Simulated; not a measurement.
# 2H-WOS monolayer: dipole of the cell against applied field, fitted and tested on a withheld row

System: 2H-WOS monolayer, 1 S, 1 W and 1 O in the cell. Cell as run: a = 2.954, b = 2.954, c = 20.767 Å, angles 90.0, 90.0, 120.0°, 3 atoms. From the study “2H-WOS monolayer in a perpendicular field”.

Method: plane-wave DFT, LDA, built-in PAW; response to a field along the normal, atoms held. Semilocal functionals give gaps that are too small, and excitons are not included. The field series itself is without spin-orbit coupling.

Computed values, one withheld:

```csv
applied field (V/Å),dipole of the cell (e·Å)
-0.05,-0.07832
0,-0.06937
0.05,?
0.1,-0.05145
0.2,-0.03349
0.3,-0.01550
```

Q: What dipole of the cell should the row at applied field = 0.05 V/Å hold? Fit a suitable law to the other rows.

**Law.** In a weak field the induced dipole is proportional to the field, so the points should lie on a straight line whose intercept is the permanent dipole. In symbols, p = c0 + c1 F, with dipole of the cell in e·Å.

**Fit.** Least squares on 5 rows: the means are 0.11 for F and -0.049626 for the value; the sums about the means are Sxx = 0.082 and Sxy = 0.0147173. So c1 = Sxy/Sxx = 0.179479 and c0 = -0.049626 − c1 × 0.11 = -0.0693687.

```csv
applied field (V/Å),computed,fit,computed − fit
-0.05,-0.07832,-0.078343,0.000023
0,-0.06937,-0.069369,-0.000001
0.1,-0.05145,-0.051421,-0.000029
0.2,-0.03349,-0.033473,-0.000017
0.3,-0.01550,-0.015525,0.000025
```

The slope, 0.179 e Å²/V, is the response of the cell; times 14.40 eV Å it is a polarisability volume α of 2.58 Å³. Over the cell's area of 7.559 Å², 4πα/A = 4.3 Å, which in a slab model is d (1 − 1/ε).

**Prediction.** At applied field = 0.05 V/Å the law predicts -0.060395 e·Å. The computed value is -0.06041 e·Å, 0.000015 below the prediction (under 0.1 % of it). The row lies between fitted rows, so this is an interpolation. The miss is smaller than the rms residual of the fit, 0.000021.

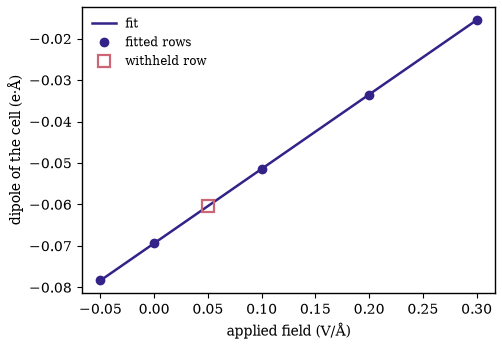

The rows, the fitted law and the withheld row.

Measured cost of this study's runs, whether or not they are used above (LDA, WSO, 3 atoms, k-mesh 18×18×1, cutoff 420 eV), all on 2 threads of AMD EPYC 7R43 (Zen 3), shared host:

| run | runs | wall time |
| --- | --- | --- |
| SCF, bands and DOS | 2 | 40 to 41 s each |
| SCF and bands | 4 | 18 to 19 s each |

[Logs are printed without paths, hosts, clocks, repeated set-up lines and the standing remarks that a program may print on its own settings, such as how far it seeks lower states.]

[Hosts, paths, dates, database ids (printed as entryN), source tags and the programs' standing remarks are cut or masked in the printed files.]

[Maps of the electrostatic potential energy from the program leave out the sawtooth potential of an applied field or a dipole correction, so their vacuum need not be flat; planar profiles and work functions include it.]
